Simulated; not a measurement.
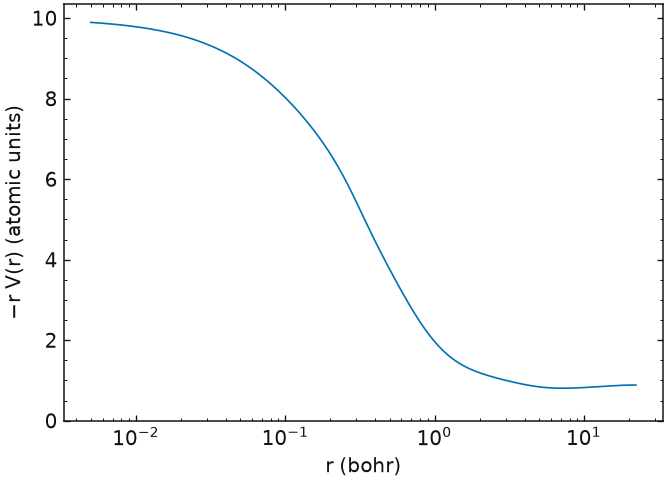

The plot shows the screened charge −r V(r) of the Kohn-Sham potential for an atom or ion. The calculation used the in-house radial solver at this level: non-relativistic Kohn-Sham, LB94 model potential, spin-unpolarised, spherical densities, point nucleus.

Question: Estimate the nuclear charge and the net charge, and name the species.

Answer: The curve was computed for Ne (Z = 10) in [He] 2s2 2p6. Close to the nucleus it reaches 9.89, near the nuclear charge 10. It falls through 5, midway between the nuclear and the ionic charge, at r = 0.34 bohr, and stands at 0.88 at the end of the plot (r = 22 bohr); the net charge is 0. The exact potential would level off one unit above the net charge. The configuration can't be read off this curve.

Run time: the run behind this took 7 s on one thread (processor not recorded).
